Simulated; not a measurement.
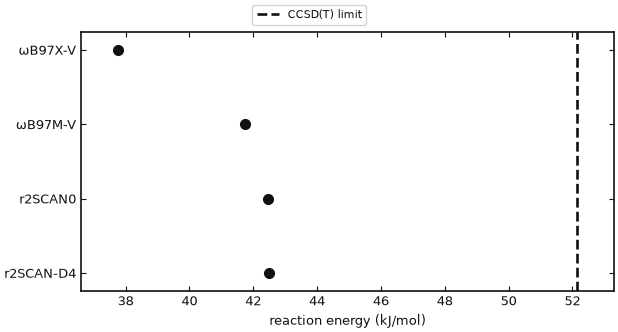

Electronic reaction energy of C₂H₈SiTe (CC[Te][SiH3]) + GaHOClF ([OH][Ga]([F])[Cl]) → C₂H₅ClFGaO (CC[O][Ga]([F])[Cl]) + SiH₄Te ([SiH3][TeH]) (SMILES in brackets) at several levels (functionals in def2-TZVPP unless a basis is named), isolated molecules at PBE0-D4 triple-zeta geometries, minima by their frequencies, no zero-point or thermal terms. The line is frozen-core CCSD(T) at the basis limit (MP2 extrapolated from triple and quadruple zeta, plus CCSD(T) less MP2 in a smaller set). No dispersion term is added to r2SCAN0. Core potentials past Kr. The limit lies 6.5 kJ/mol from CCSD(T)/def2-TZVPP, so the line itself is uncertain by a part of that.

What do zero-point energy and temperature add?

Zero-point change −6.5 kJ/mol; at 298.15 K and 1 bar the CCSD(T) limit plus thermal terms gives an enthalpy of reaction of 45.5 and a free energy of 47.3 kJ/mol (harmonic PBE0-D4 modes, ideal gas).

Give the values.

```tsv
level	kJ/mol	less CCSD(T) limit
ωB97X-V	37.8	−14.4
ωB97M-V	41.7	−10.4
r2SCAN0	42.5	−9.7
r2SCAN-D4	42.5	−9.7
CCSD(T) limit	52.2	0.0
```

Note: no scalar relativity up to krypton; outer-core shells are correlated without core-valence functions, which makes the correlated values less sure; spin-orbit coupling is left out, and with Te it can shift these values; one conformer of each flexible molecule.
